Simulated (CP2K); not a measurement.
**GFN2-xTB run of CHF3 (SMILES FC(F)F)**

What is the vertical ionisation energy of CHF3 at GFN2-xTB? 

Program for the calculation: CP2K 2026.2.

### 1 The system as given

CHF3 has 5 atoms, charge 0, and is taken as a singlet. As SMILES, `FC(F)F`. Geometry: relaxed at GFN2-xTB.

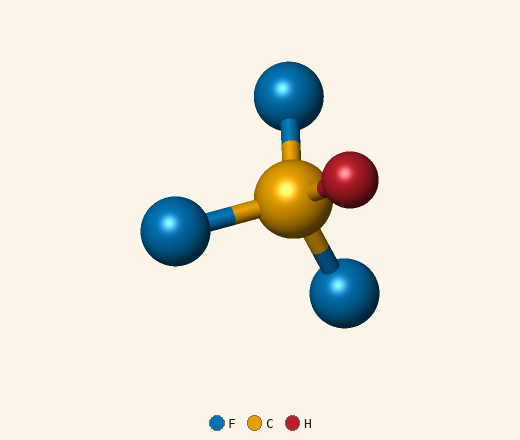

Viewed from a chosen angle; fluorine blue, carbon amber, hydrogen red.

### 2 Energy and forces at GFN2-xTB

qs.inp reads:

```
&GLOBAL
   PROJECT qs
   RUN_TYPE ENERGY_FORCE
   PRINT_LEVEL MEDIUM
&END GLOBAL

&FORCE_EVAL
   METHOD Quickstep
   &DFT
      &QS
         METHOD XTB
         EPS_DEFAULT 1.0E-10
         &XTB
            GFN_TYPE TBLITE
            &TBLITE
               METHOD GFN2
            &END TBLITE
            CHECK_ATOMIC_CHARGES F
         &END XTB
      &END QS
      &POISSON
         PERIODIC NONE
         POISSON_SOLVER ANALYTIC
      &END POISSON
      &SCF
         SCF_GUESS ATOMIC
         EPS_SCF 1.0E-07
         MAX_SCF 150
         ADDED_MOS 4
         &DIAGONALIZATION
            ALGORITHM STANDARD
         &END DIAGONALIZATION
         &MIXING
            METHOD DIRECT_P_MIXING
            ALPHA 0.4
         &END MIXING
      &END SCF
      &PRINT
         &MOMENTS
            PERIODIC F
            REFERENCE COM
            MAX_MOMENT 1
         &END MOMENTS
         &MO ON
            ENERGIES T
            OCCUPATION_NUMBERS T
            NDIGITS 6
            &EACH
               QS_SCF 0
            &END EACH
            ADD_LAST NUMERIC
         &END MO
         &HIRSHFELD OFF
         &END HIRSHFELD
      &END PRINT
   &END DFT
   &SUBSYS
      &CELL
         ABC 13.8 13.9 14.1
         PERIODIC NONE
      &END CELL
      &COORD
         F      6.096755     6.459330     8.115725
         C      6.783375     6.846330     7.047465
         F      7.806845     6.016790     6.883245
         F      5.993155     6.752950     5.984275
         H      7.141995     7.883210     7.172615
      &END COORD
   &END SUBSYS
   &PRINT
      &FORCES ON
      &END FORCES
   &END PRINT
&END FORCE_EVAL
```

Command:

```
$ OMP_NUM_THREADS=1 cp2k.psmp -i qs.inp -o qs.out
```

Output:

```text
CP2K| version string:                                       CP2K version 2026.2
[...]
 GLOBAL| Method name                                                        CP2K
[...]
 GLOBAL| Run type                                                   ENERGY_FORCE
[...]
                             - Atoms:                                          5
[...]
                             - Spherical basis functions:                     17
[...]
 Number of electrons:                                                         26
[...]
  *** SCF run converged in    11 steps ***
[...]
  Fermi energy:                                                 0.03151524864062
[...]
 TB_DIPOLE| Moment [Debye]          0.54797427       1.58189603       0.19312385
 TB_DIPOLE| Derivative [a.u.]       0.00000000       0.00000000       0.00000000
[...]
 ENERGY| Total FORCE_EVAL ( QS ) energy [hartree]            -16.846246373734299
 FORCES| Atomic forces [hartree/bohr]
 FORCES|   Atom     x               y               z               |f|
 FORCES|      1 -5.37370393E-05 -4.68066990E-05  6.70026735E-05   9.78156159E-05
 FORCES|      2  3.02370353E-05  3.31775347E-04 -1.61830608E-04   3.70375897E-04
 FORCES|      3  4.59375276E-05 -6.26522466E-05  4.55959316E-06   7.78225568E-05
 FORCES|      4  4.69073739E-05 -1.57707420E-05  9.96937957E-05   1.11300813E-04
 FORCES|      5 -6.93448976E-05 -2.06545659E-04 -9.42545416E-06   2.18079489E-04
 FORCES| Sum     6.15826834E-17  1.25225351E-17 -5.37730396E-17
 FORCES| Total atomic force                                       8.27090114E-17
[...]
```

It took 0.26 s on 1 thread of Arm Neoverse V1, shared host.

### 3 The doublet cation, same level

Edit qs.inp of step 2 so:

```diff
@@ -1,7 +1 @@
-&GLOBAL
-   PROJECT qs
-   RUN_TYPE ENERGY_FORCE
-   PRINT_LEVEL MEDIUM
-&END GLOBAL
-
 &FORCE_EVAL
@@ -9,2 +3,5 @@
    &DFT
+      CHARGE 1
+      MULTIPLICITY 2
+      UKS T
       &QS
@@ -28,3 +25,3 @@
          MAX_SCF 150
-         ADDED_MOS 4
+         ADDED_MOS 2
          &DIAGONALIZATION
@@ -36,2 +33,6 @@
          &END MIXING
+         &SMEAR ON
+            METHOD FERMI_DIRAC
+            ELECTRONIC_TEMPERATURE [K] 300
+         &END SMEAR
       &END SCF
@@ -74 +75,7 @@
 &END FORCE_EVAL
+
+&GLOBAL
+   PROJECT_NAME qs
+   RUN_TYPE ENERGY_FORCE
+   PRINT_LEVEL MEDIUM
+&END GLOBAL
```

Command:

```
$ OMP_NUM_THREADS=1 cp2k.psmp qs.inp > qs.out
```

Output:

```text
CP2K| version string:                                       CP2K version 2026.2
[...]
 GLOBAL| Method name                                                        CP2K
[...]
 GLOBAL| Run type                                                   ENERGY_FORCE
[...]
                             - Atoms:                                          5
[...]
                             - Spherical basis functions:                     17
[...]
 Number of electrons:                                                         13
[...]
  *** SCF run converged in    15 steps ***
[...]
  Fermi energy:                                                -0.83106040093602
[...]
 TB_DIPOLE| Moment [Debye]          1.05158236       3.03916422       0.36824322
 TB_DIPOLE| Derivative [a.u.]       0.00000000       0.00000000       0.00000000
[...]
 ENERGY| Total FORCE_EVAL ( QS ) energy [hartree]            -16.173651014458063
 FORCES| Atomic forces [hartree/bohr]
 FORCES|   Atom     x               y               z               |f|
 FORCES|      1  7.56146379E-03  1.52897767E-02 -2.74503437E-03   1.72768117E-02
 FORCES|      2 -2.53754940E-02 -7.31761650E-02 -8.99521488E-03   7.79716661E-02
 FORCES|      3  5.16776637E-04  1.71194605E-02  2.34620076E-03   1.72872104E-02
 FORCES|      4  8.07224231E-03  1.40893015E-02  6.17146700E-03   1.73711404E-02
 FORCES|      5  9.22501122E-03  2.66776263E-02  3.22258149E-03   2.84109417E-02
 FORCES| Sum    -3.12250226E-17 -1.70002901E-16 -6.89552582E-17
 FORCES| Total atomic force                                       1.86093568E-16
[...]
```

Wall time 0.3 s (1 thread of Arm Neoverse V1, shared host).

### 4 Results

At GFN2-xTB:

| quantity | value |
| --- | --- |
| singlet CHF3: total energy | -16.84625 Eh |
| singlet CHF3: dipole moment (from atomic charges alone) | 1.69 D |
| singlet CHF3: HOMO energy | -14.28 eV |
| singlet CHF3: LUMO energy | 1.75 eV |
| singlet CHF3: HOMO–LUMO gap | 16.03 eV |
| singlet CHF3: largest force on an atom | 0.019 eV/Å |
| doublet cation: total energy | -16.17365 Eh |
| doublet cation: HOMO energy (highest over α and β) | -22.84 eV |
| doublet cation: LUMO energy (lowest over α and β) | -22.39 eV |
| doublet cation: largest force on an atom | 4.009 eV/Å |
| vertical ionisation energy (to the doublet cation) | 18.302 eV |

**Reading.** The vertical ionisation energy comes to 18.30 eV (1766 kJ/mol). No empirical shift is applied, and without it xTB methods put this difference several eV too high. The dipole (singlet CHF3) comes from point charges on the atoms alone, without atomic dipoles, so it is partial.
